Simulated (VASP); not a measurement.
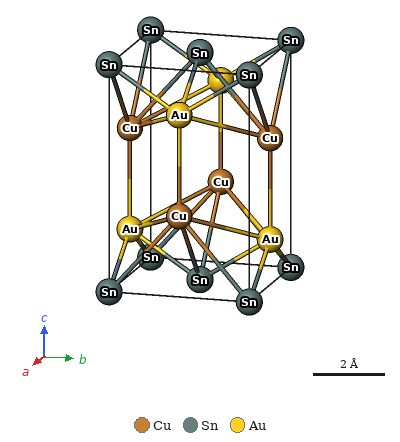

*The structure as given in the input (ball-and-stick view of the cell of the calculation, seen slightly off an axis).*

# Geometry relaxation of CuSnAu (part 1 of 7)

- system: CuSnAu (6 atoms in the cell)
- method: Kohn-Sham DFT of a periodic cell, PBE, VASP PAW PBE potentials, recommended (VASP 6.6.1)

The structure was made by swapping elements on the sites of another compound; it need not be a known phase. The run did not end well. It belongs to a series of runs on one base structure; here: KLiSe type (P4/nmm, No. 129).

## OSZICAR
```
N       E                     dE             d eps       ncg     rms          rms(c)
DAV:   1     0.887653033008E+03    0.88765E+03   -0.35883E+04  1565   0.283E+03
DAV:   2     0.129174814739E+03   -0.75848E+03   -0.73573E+03  1556   0.701E+02
DAV:   3    -0.830069253064E+01   -0.13748E+03   -0.13256E+03  1637   0.259E+02
DAV:   4    -0.167550065213E+02   -0.84543E+01   -0.82933E+01  1954   0.690E+01
DAV:   5    -0.171112822562E+02   -0.35628E+00   -0.35560E+00  2245   0.144E+01    0.194E+01
RMM:   6    -0.156225143779E+02    0.14888E+01   -0.19558E+01  1916   0.369E+01    0.104E+01
RMM:   7    -0.147759030343E+02    0.84661E+00   -0.79977E+00  1928   0.260E+01    0.811E+00
RMM:   8    -0.145773601365E+02    0.19854E+00   -0.65112E-01  1976   0.690E+00    0.330E+00
RMM:   9    -0.145717772416E+02    0.55829E-02   -0.17991E-01  2019   0.381E+00    0.671E-01
RMM:  10    -0.145705544081E+02    0.12228E-02   -0.10930E-01  2096   0.234E+00    0.421E-01
RMM:  11    -0.145707153000E+02   -0.16089E-03   -0.28462E-02  2096   0.142E+00    0.128E-01
RMM:  12    -0.145720487749E+02   -0.13335E-02   -0.16593E-02  2303   0.713E-01    0.230E-01
RMM:  13    -0.145719567413E+02    0.92034E-04   -0.42662E-03  2598   0.369E-01    0.967E-02
RMM:  14    -0.145718705008E+02    0.86241E-04   -0.67890E-04  2309   0.177E-01    0.521E-02
RMM:  15    -0.145718926556E+02   -0.22155E-04   -0.29190E-04  2366   0.796E-02    0.236E-02
RMM:  16    -0.145718899662E+02    0.26893E-05   -0.63842E-05  1929   0.584E-02    0.359E-03
RMM:  17    -0.145718923699E+02   -0.24037E-05   -0.28217E-05  1896   0.280E-02    0.558E-03
RMM:  18    -0.145718925370E+02   -0.16715E-06   -0.75091E-06  1392   0.166E-02
   1 F= -.14571893E+02 E0= -.14563492E+02  d E =-.145719E+02
       N       E                     dE             d eps       ncg     rms          rms(c)
DAV:   1    -0.144835072979E+03   -0.13026E+03   -0.86594E+03  1869   0.151E+03    0.947E+01
RMM:   2    -0.382255759561E+02    0.10661E+03   -0.78209E+02  2302   0.223E+02    0.306E+01
RMM:   3    -0.246616446724E+02    0.13564E+02   -0.21500E+02  1906   0.125E+02    0.339E+01
RMM:   4    -0.200374094620E+02    0.46242E+01   -0.52370E+01  1836   0.701E+01    0.276E+01
RMM:   5    -0.200012209867E+02    0.36188E-01   -0.18811E+01  2133   0.270E+01    0.961E+00
RMM:   6    -0.176428473087E+02    0.23584E+01   -0.97157E+00  1863   0.248E+01    0.658E+00
RMM:   7    -0.172366475797E+02    0.40620E+00   -0.54999E+00  2051   0.210E+01    0.384E+00
RMM:   8    -0.172402701438E+02   -0.36226E-02   -0.11862E+00  2361   0.660E+00    0.310E+00
RMM:   9    -0.171455476572E+02    0.94722E-01   -0.26977E-01  2062   0.382E+00    0.207E+00
RMM:  10    -0.171208066726E+02    0.24741E-01   -0.74251E-01  2146   0.612E+00    0.984E-01
RMM:  11    -0.170957180250E+02    0.25089E-01   -0.88330E-02  2066   0.225E+00    0.585E-01
RMM:  12    -0.170976789593E+02   -0.19609E-02   -0.53377E-02  2231   0.108E+00    0.183E-01
RMM:  13    -0.170982433574E+02   -0.56440E-03   -0.12404E-02  2287   0.564E-01    0.164E-01
RMM:  14    -0.170979320175E+02    0.31134E-03   -0.43957E-03  2195   0.461E-01    0.568E-02
RMM:  15    -0.170981089704E+02   -0.17695E-03   -0.18994E-03  2275   0.176E-01    0.798E-02
RMM:  16    -0.170979970484E+02    0.11192E-03   -0.59433E-04  1960   0.161E-01    0.174E-02
RMM:  17    -0.170980206235E+02   -0.23575E-04   -0.25690E-04  2263   0.720E-02    0.859E-03
RMM:  18    -0.170980257996E+02   -0.51762E-05   -0.65815E-05  2052   0.379E-02    0.475E-03
RMM:  19    -0.170980278998E+02   -0.21002E-05   -0.19037E-05  1746   0.210E-02    0.344E-03
RMM:  20    -0.170980283278E+02   -0.42796E-06   -0.75090E-06  1436   0.151E-02
   2 F= -.17098028E+02 E0= -.17088737E+02  d E =-.252614E+01
       N       E                     dE             d eps       ncg     rms          rms(c)
DAV:   1    -0.118162481977E+03   -0.10106E+03   -0.16325E+03  1679   0.317E+02    0.103E+02
RMM:   2     0.316507578617E+02    0.14981E+03   -0.40262E+02  2408   0.560E+02    0.451E+01
RMM:   3     0.178049973284E+03    0.14640E+03    0.33598E+01  2070   0.145E+02    0.252E+02
RMM:   4     0.262141260960E+03    0.84091E+02   -0.20740E+02  2049   0.107E+02    0.852E+01
RMM:   5     0.414987463158E+03    0.15285E+03   -0.17953E+02  2177   0.722E+01    0.697E+01
RMM:   6     0.455506582707E+03    0.40519E+02   -0.96325E+01  2518   0.305E+01    0.642E+01
RMM:   7     0.474431505033E+03    0.18925E+02   -0.63535E+01  2604   0.236E+01    0.630E+01
RMM:   8     0.478900208780E+03    0.44687E+01   -0.32639E+01  2758   0.174E+01    0.622E+01
RMM:   9     0.586602233225E+03    0.10770E+03   -0.12225E+02  2626   0.532E+01    0.526E+01
RMM:  10     0.588682533056E+03    0.20803E+01   -0.74362E+01  2614   0.230E+01    0.107E+02
RMM:  11     0.602781633143E+03    0.14099E+02   -0.86009E+01  2682   0.294E+01    0.222E+02
RMM:  12     0.596749585781E+03   -0.60320E+01   -0.61596E+01  2616   0.233E+01    0.350E+02
RMM:  13     0.595444363651E+03   -0.13052E+01   -0.14631E+01  2574   0.172E+01    0.391E+02
RMM:  14     0.594735877034E+03   -0.70849E+00   -0.63493E+00  2644   0.143E+01    0.426E+02
RMM:  15     0.594885777172E+03    0.14990E+00    0.37257E-01  2797   0.129E+01    0.443E+02
RMM:  16     0.596120397858E+03    0.12346E+01    0.28366E+00  2536   0.122E+01    0.469E+02
RMM:  17     0.599269610289E+03    0.31492E+01    0.13987E+00  2493   0.133E+01    0.509E+02
RMM:  18     0.603651577385E+03    0.43820E+01   -0.12929E+01  2591   0.159E+01    0.533E+02
RMM:  19     0.604643351998E+03    0.99177E+00   -0.16444E+01  2595   0.159E+01    0.555E+02
RMM:  20     0.604145498345E+03   -0.49785E+00   -0.25390E+00  2704   0.141E+01    0.576E+02
RMM:  21     0.603902182881E+03   -0.24332E+00   -0.11512E-01  2719   0.126E+01    0.589E+02
RMM:  22     0.603940846296E+03    0.38663E-01   -0.19269E+01  2609   0.154E+01    0.616E+02
RMM:  23     0.603691634404E+03   -0.24921E+00   -0.46915E+00  2718   0.126E+01    0.622E+02
RMM:  24     0.602548533040E+03   -0.11431E+01   -0.83031E+00  2685   0.126E+01    0.645E+02
RMM:  25     0.602472075353E+03   -0.76458E-01   -0.18348E+00  2750   0.110E+01    0.649E+02
RMM:  26     0.602706392015E+03    0.23432E+00    0.39882E-01  2629   0.969E+00    0.656E+02
RMM:  27     0.599388260180E+03   -0.33181E+01   -0.23131E+01  2688   0.148E+01    0.658E+02
RMM:  28     0.592694917888E+03   -0.66933E+01   -0.19180E+01  2746   0.147E+01    0.703E+02
RMM:  29     0.592246616514E+03   -0.44830E+00   -0.55722E+00  2747   0.120E+01    0.705E+02
RMM:  30     0.591866149720E+03   -0.38047E+00   -0.77789E+00  2730   0.100E+01    0.700E+02
RMM:  31     0.582853348847E+03   -0.90128E+01   -0.23868E+01  2806   0.148E+01    0.696E+02
RMM:  32     0.578634627185E+03   -0.42187E+01   -0.18494E+01  2823   0.136E+01    0.691E+02
RMM:  33     0.582060093227E+03    0.34255E+01   -0.52695E+00  2736   0.119E+01    0.685E+02
RMM:  34     0.587422570591E+03    0.53625E+01   -0.37696E+00  2739   0.106E+01    0.639E+02
RMM:  35     0.575677000829E+03   -0.11746E+02   -0.14531E+01  2823   0.144E+01    0.620E+02
RMM:  36     0.566616426695E+03   -0.90606E+01   -0.22866E+01  2802   0.138E+01    0.620E+02
RMM:  37     0.559258498726E+03   -0.73579E+01   -0.11047E+01  2789   0.153E+01    0.613E+02
RMM:  38     0.536084003467E+03   -0.23174E+02   -0.41287E+01  2842   0.207E+01    0.566E+02
RMM:  39     0.536908617323E+03    0.82461E+00   -0.10937E+01  2779   0.172E+01    0.559E+02
RMM:  40     0.543492466496E+03    0.65838E+01   -0.44564E+00  2769   0.132E+01    0.545E+02
RMM:  41     0.559351342537E+03    0.15859E+02   -0.61972E+00  2826   0.130E+01    0.526E+02
RMM:  42     0.572866615490E+03    0.13515E+02   -0.11247E+01  2830   0.134E+01    0.487E+02
RMM:  43     0.573044206476E+03    0.17759E+00   -0.24202E+00  2829   0.992E+00    0.482E+02
RMM:  44     0.573192836548E+03    0.14863E+00   -0.22652E+00  2826   0.824E+00    0.477E+02
RMM:  45     0.575109393544E+03    0.19166E+01   -0.34692E+00  2783   0.795E+00    0.479E+02
RMM:  46     0.577212824952E+03    0.21034E+01   -0.27679E+00  2805   0.768E+00    0.465E+02
RMM:  47     0.558490593006E+03   -0.18722E+02   -0.13870E+01  2834   0.157E+01    0.369E+02
RMM:  48     0.567925662460E+03    0.94351E+01   -0.23664E+00  2787   0.952E+00    0.350E+02
RMM:  49     0.568712590243E+03    0.78693E+00   -0.14743E+00  2736   0.624E+00    0.346E+02
RMM:  50     0.568446758637E+03   -0.26583E+00   -0.12601E+00  2697   0.565E+00    0.349E+02
RMM:  51     0.577662727152E+03    0.92160E+01   -0.59594E+00  2836   0.866E+00    0.365E+02
RMM:  52     0.597140961921E+03    0.19478E+02   -0.49561E+01  2848   0.192E+01    0.301E+02
RMM:  53     0.596008447465E+03   -0.11325E+01   -0.10720E+01  2787   0.118E+01    0.298E+02
RMM:  54     0.596369466956E+03    0.36102E+00   -0.56987E+00  2681   0.987E+00    0.288E+02
RMM:  55     0.597414339134E+03    0.10449E+01   -0.25229E+00  2779   0.909E+00    0.271E+02
RMM:  56     0.599090377334E+03    0.16760E+01   -0.29925E+00  2669   0.971E+00    0.253E+02
RMM:  57     0.602401121128E+03    0.33107E+01   -0.77410E+00  2752   0.117E+01    0.174E+02
RMM:  58     0.604429934646E+03    0.20288E+01   -0.65864E+00  2761   0.120E+01    0.156E+02
RMM:  59     0.605824189414E+03    0.13943E+01   -0.98876E+00  2800   0.126E+01    0.106E+02
RMM:  60     0.606299514461E+03    0.47533E+00   -0.65004E+00  2694   0.116E+01    0.103E+02
RMM:  61     0.606865693404E+03    0.56618E+00   -0.73173E+00  2746   0.119E+01    0.697E+01
RMM:  62     0.607002570290E+03    0.13688E+00   -0.11604E+01  2759   0.132E+01    0.531E+01
RMM:  63     0.606764569218E+03   -0.23800E+00   -0.54752E+00  2665   0.125E+01    0.307E+01
RMM:  64     0.606414755378E+03   -0.34981E+00   -0.52021E+00  2669   0.125E+01    0.188E+01
RMM:  65     0.606061362394E+03   -0.35339E+00   -0.40713E+00  2710   0.122E+01    0.969E+00
RMM:  66     0.605756450411E+03   -0.30491E+00   -0.32012E+00  2700   0.119E+01    0.616E+00
RMM:  67     0.605497962922E+03   -0.25849E+00   -0.23811E+00  2634   0.119E+01    0.929E+00
RMM:  68     0.605482404229E+03   -0.15559E-01   -0.28863E-01  2623   0.115E+01    0.999E+00
RMM:  69     0.605540492232E+03    0.58088E-01    0.41690E-01  2762   0.112E+01    0.943E+00
RMM:  70     0.605608792392E+03    0.68300E-01    0.42159E-01  2764   0.111E+01    0.835E+00
RMM:  71     0.605688931042E+03    0.80139E-01    0.63618E-01  2527   0.111E+01    0.776E+00
RMM:  72     0.605275735017E+03   -0.41320E+00   -0.30156E+00  2587   0.116E+01    0.640E+00
RMM:  73     0.605409912278E+03    0.13418E+00    0.11443E+00  2743   0.110E+01    0.648E+00
RMM:  74     0.605516244877E+03    0.10633E+00    0.81662E-01  2757   0.110E+01    0.792E+00
RMM:  75     0.605605358555E+03    0.89114E-01    0.82268E-01  2504   0.111E+01    0.977E+00
RMM:  76     0.605709256114E+03    0.10390E+00    0.80416E-01  2601   0.111E+01    0.115E+01
RMM:  77     0.605925016045E+03    0.21576E+00    0.14122E+00  2506   0.112E+01    0.149E+01
RMM:  78     0.606001651696E+03    0.76636E-01    0.47064E-01  2646   0.112E+01    0.170E+01
RMM:  79     0.606085303969E+03    0.83652E-01    0.56121E-01  2650   0.113E+01    0.194E+01
RMM:  80     0.606135322352E+03    0.50018E-01    0.21945E-01  2318   0.113E+01    0.217E+01
RMM:  81     0.606161711532E+03    0.26389E-01   -0.58799E-03  2321   0.114E+01    0.240E+01
RMM:  82     0.606255086666E+03    0.93375E-01    0.23499E-01  2660   0.114E+01    0.301E+01
RMM:  83     0.606359612372E+03    0.10453E+00    0.65361E-01  2546   0.115E+01    0.308E+01
RMM:  84     0.606433569565E+03    0.73957E-01    0.52580E-01  2746   0.119E+01    0.224E+01
RMM:  85     0.606677822723E+03    0.24425E+00    0.66550E-01  2833   0.120E+01    0.203E+01
RMM:  86     0.606772916614E+03    0.95094E-01    0.23272E-02  2671   0.118E+01    0.204E+01
RMM:  87     0.606815141291E+03    0.42225E-01    0.41091E-01  2675   0.117E+01    0.226E+01
RMM:  88     0.606875488535E+03    0.60347E-01    0.53918E-01  2549   0.117E+01    0.251E+01
RMM:  89     0.606977939248E+03    0.10245E+00    0.71745E-01  2658   0.117E+01    0.275E+01
RMM:  90     0.607051565234E+03    0.73626E-01    0.47028E-01  2635   0.117E+01    0.295E+01
RMM:  91     0.607133938148E+03    0.82373E-01    0.57007E-01  2329   0.117E+01    0.317E+01
RMM:  92     0.607214435556E+03    0.80497E-01    0.54042E-01  2622   0.118E+01    0.338E+01
RMM:  93     0.607303568241E+03    0.89133E-01    0.53140E-01  2472   0.118E+01    0.356E+01
RMM:  94     0.607376227289E+03    0.72659E-01    0.39148E-01  2424   0.118E+01    0.375E+01
RMM:  95     0.607456087508E+03    0.79860E-01    0.48280E-01  2254   0.118E+01    0.394E+01
RMM:  96     0.607523471721E+03    0.67384E-01    0.38910E-01  2499   0.118E+01    0.416E+01
RMM:  97     0.607765972232E+03    0.24250E+00   -0.21714E-02  2848   0.121E+01    0.405E+01
RMM:  98     0.607806811284E+03    0.40839E-01   -0.36146E-01  2843   0.117E+01    0.433E+01
RMM:  99     0.607870869768E+03    0.64058E-01    0.55644E-01  2799   0.116E+01    0.404E+01
RMM: 100     0.607892644454E+03    0.21775E-01   -0.62694E-01  2845   0.116E+01
   3 F= 0.60789264E+03 E0= 0.60789264E+03  d E =0.622465E+03
       N       E                     dE             d eps       ncg     rms          rms(c)
DAV:   1    -0.592338416859E+03   -0.12002E+04   -0.73751E+03  2460   0.331E+02    0.137E+02
RMM:   2     0.147568770632E+03    0.73991E+03   -0.10420E+03  2470   0.299E+02    0.487E+02
RMM:   3     0.113770602128E+03   -0.33798E+02   -0.61022E+02  2304   0.185E+02    0.453E+02
RMM:   4     0.941558814097E+02   -0.19615E+02   -0.17542E+02  2291   0.864E+01    0.423E+02
RMM:   5    -0.120364429489E+02   -0.10619E+03   -0.27455E+02  2167   0.161E+02    0.230E+02
RMM:   6     0.318007399666E+02    0.43837E+02   -0.66028E+01  2176   0.548E+01    0.215E+02
RMM:   7     0.711586304499E+02    0.39358E+02   -0.13555E+02  2059   0.749E+01    0.131E+02
RMM:   8     0.710136559237E+02   -0.14497E+00   -0.53402E+01  1975   0.514E+01    0.815E+01
RMM:   9     0.699373654322E+02   -0.10763E+01   -0.12868E+01  2428   0.240E+01    0.596E+01
RMM:  10     0.693447248436E+02   -0.59264E+00   -0.75177E+00  2615   0.185E+01    0.559E+01
RMM:  11     0.688002991533E+02   -0.54443E+00   -0.19644E+00  2307   0.189E+01    0.609E+01
RMM:  12     0.691156226215E+02    0.31532E+00   -0.12978E+01  2207   0.218E+01    0.215E+01
RMM:  13     0.688035614521E+02   -0.31206E+00   -0.40646E+00  2309   0.152E+01    0.958E+00
RMM:  14     0.686266408139E+02   -0.17692E+00   -0.22388E+00  2407   0.126E+01    0.635E+00
RMM:  15     0.683689604514E+02   -0.25768E+00   -0.27456E+00  2378   0.121E+01    0.250E+00
RMM:  16     0.681770531683E+02   -0.19191E+00   -0.21294E+00  2637   0.108E+01    0.208E+00
RMM:  17     0.680633383505E+02   -0.11371E+00   -0.12881E+00  2357   0.109E+01    0.679E-01
RMM:  18     0.680018903222E+02   -0.61448E-01   -0.74940E-01  2383   0.102E+01    0.246E+00
RMM:  19     0.678578302218E+02   -0.14406E+00   -0.16515E+00  2415   0.975E+00    0.137E+00
RMM:  20     0.677053111125E+02   -0.15252E+00   -0.15252E+00  2363   0.973E+00    0.106E+00
RMM:  21     0.677120916156E+02    0.67805E-02   -0.93620E-02  2395   0.883E+00    0.116E+00
RMM:  22     0.675045723670E+02   -0.20752E+00   -0.21418E+00  2643   0.846E+00    0.114E+00
RMM:  23     0.672652008446E+02   -0.23937E+00   -0.24433E+00  2530   0.798E+00    0.130E+00
RMM:  24     0.671014088944E+02   -0.16379E+00   -0.16478E+00  2405   0.786E+00    0.706E-01
RMM:  25     0.670302470851E+02   -0.71162E-01   -0.80647E-01  2501   0.741E+00    0.775E-01
RMM:  26     0.669089060235E+02   -0.12134E+00   -0.11710E+00  2458   0.716E+00    0.889E-01
RMM:  27     0.668793724903E+02   -0.29534E-01   -0.31743E-01  2479   0.692E+00    0.972E-01
RMM:  28     0.668449731095E+02   -0.34399E-01   -0.37773E-01  2325   0.669E+00    0.104E+00
RMM:  29     0.668347194389E+02   -0.10254E-01   -0.13746E-01  2300   0.649E+00    0.110E+00
RMM:  30     0.668226719350E+02   -0.12048E-01   -0.15088E-01  2460   0.634E+00    0.117E+00
RMM:  31     0.668152702116E+02   -0.74017E-02   -0.10505E-01  2304   0.614E+00    0.122E+00
RMM:  32     0.668068257338E+02   -0.84445E-02   -0.11900E-01  2285   0.599E+00    0.126E+00
RMM:  33     0.668103024075E+02    0.34767E-02   -0.38311E-02  2449   0.585E+00    0.129E+00
RMM:  34     0.668081345451E+02   -0.21679E-02   -0.12559E-01  2455   0.572E+00    0.131E+00
RMM:  35     0.668102324383E+02    0.20979E-02   -0.45555E-02  2442   0.559E+00    0.135E+00
RMM:  36     0.668066996127E+02   -0.35328E-02   -0.90797E-02  2455   0.546E+00    0.137E+00
RMM:  37     0.668119323354E+02    0.52327E-02    0.39796E-02  2438   0.537E+00    0.138E+00
RMM:  38     0.668135216710E+02    0.15893E-02   -0.38707E-02  2305   0.524E+00    0.140E+00
RMM:  39     0.668139377427E+02    0.41607E-03   -0.28146E-02  2292   0.514E+00    0.142E+00
RMM:  40     0.668011970584E+02   -0.12741E-01   -0.12561E-01  2375   0.504E+00    0.145E+00
RMM:  41     0.668213510307E+02    0.20154E-01    0.84118E-02  2486   0.503E+00    0.147E+00
RMM:  42     0.668286525844E+02    0.73016E-02   -0.83836E-03  2487   0.492E+00    0.151E+00
RMM:  43     0.668245514738E+02   -0.41011E-02   -0.75203E-02  2465   0.481E+00    0.152E+00
RMM:  44     0.668257075494E+02    0.11561E-02   -0.21883E-02  2336   0.471E+00    0.153E+00
RMM:  45     0.668244448129E+02   -0.12627E-02   -0.31992E-02  2285   0.464E+00    0.156E+00
RMM:  46     0.668280855509E+02    0.36407E-02    0.22049E-02  2369   0.458E+00    0.160E+00
RMM:  47     0.668281624509E+02    0.76900E-04   -0.64277E-02  2479   0.449E+00    0.162E+00
RMM:  48     0.668334037076E+02    0.52413E-02   -0.90305E-02  2499   0.446E+00    0.157E+00
RMM:  49     0.668366912132E+02    0.32875E-02   -0.10258E-01  2506   0.440E+00    0.153E+00
RMM:  50     0.668421946181E+02    0.55034E-02    0.59034E-02  2411   0.431E+00    0.156E+00
RMM:  51     0.668366222417E+02   -0.55724E-02   -0.63039E-02  2294   0.425E+00    0.157E+00
RMM:  52     0.668413334396E+02    0.47112E-02    0.62822E-02  2315   0.416E+00    0.160E+00
RMM:  53     0.668406476810E+02   -0.68576E-03   -0.27057E-02  2278   0.409E+00    0.161E+00
RMM:  54     0.668468251469E+02    0.61775E-02    0.32421E-02  2269   0.404E+00    0.163E+00
RMM:  55     0.668463178785E+02   -0.50727E-03   -0.60298E-04  2291   0.398E+00    0.165E+00
RMM:  56     0.668489260529E+02    0.26082E-02    0.42340E-02  2300   0.393E+00    0.168E+00
RMM:  57     0.668531450972E+02    0.42190E-02    0.20526E-02  2267   0.387E+00    0.170E+00
RMM:  58     0.668577483391E+02    0.46032E-02    0.29249E-02  2238   0.383E+00    0.172E+00
RMM:  59     0.668592227604E+02    0.14744E-02    0.19745E-02  2287   0.378E+00    0.175E+00
RMM:  60     0.668574220387E+02   -0.18007E-02    0.13135E-02  2324   0.374E+00    0.178E+00
```

Run time: the PBE cell relaxation behind this (6 atoms in its input) was stopped at its time limit after 85 min of wall time on one MPI rank of Intel Xeon Platinum 8259CL (Skylake/Cascade Lake). Command: `mpirun -np 1 vasp_std > vasp.out`. The host was shared with other jobs, which can slow a run.
